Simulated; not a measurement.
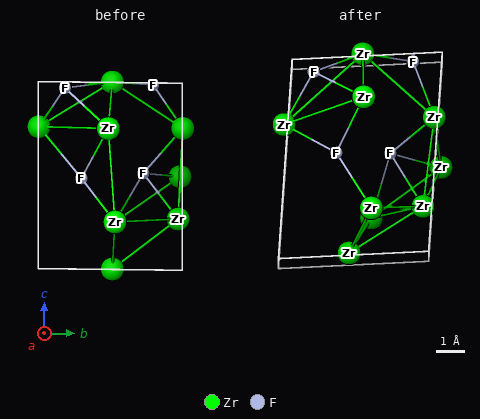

The structure of a crystal of Zr3F2 (a generated structure, set up in P1) (coarse preliminary run) before (left) and after (right) a relaxation, at one scale.

A ball-and-stick model of the cell of the calculation, reduced to other axes, seen along the a axis. Lengths and directions refer to the drawn axes.

Computed with DFT PBE, scalar-relativistic, plane waves, PAW. Settings: plane-wave cutoff 420 eV; k-point mesh 4 × 4 × 4; occupations gaussian; smearing width 0.2 eV; no spin polarisation; cell and atoms relaxed; force threshold 0.025 eV/Å; at most 60 steps.

Summarise the run.

The run was cut off at its time limit before the relaxation converged, so the last structure is only a point on the way. After 5 geometry steps the energy has fallen by 2.634 eV per cell of the calculation. Largest force component: 4.7 eV/Å at the start, 0.88 eV/Å at the end. Pressure: 4.48 GPa at the start and −0.76 GPa at the end. An F atom moves most relative to the cell: 0.57 Å along [2 1 1]. Largest moves by element: F 0.57 Å, Zr 0.54 Å. The drawn cell changes as follows: a 5.141 → 4.880 Å (−5.1 %), b 5.219 → 5.446 Å (+4.4 %), c 6.717 → 7.172 Å (+6.8 %), α 90.4° → 83.6°, β 91.6° → 83.4°, γ 98.3° → 97.4°; the volume changes by +4.5 %. Among the contacts that change: F–Zr 2.339 → 3.329 Å, F–Zr 2.756 → 3.573 Å, Zr–Zr 3.661 → 2.854 Å, Zr–Zr 3.084 → 3.836 Å. Near contacts open, among them: F–Zr (2.34 → 3.33 Å). Bond angles that change, for instance: Zr–F–Zr 91.0° → 119.2°, Zr–F–Zr 88.7° → 116.1°, Zr–F–Zr 162.0° → 138.4°. The space group stays P1 (No. 1).

Timing: the PBE cell relaxation behind this (10 atoms in its input) was stopped at its time limit after 6 min of wall time on one thread of Arm Neoverse V1, with a peak memory of 0.57 GiB. The command was `dft run input.yaml --threads 1 --pin off --max-ram 2560MiB --backend cpu --events-out ev --progress --plain --runs-dir out`. The host was shared with other jobs. The program was a development build.
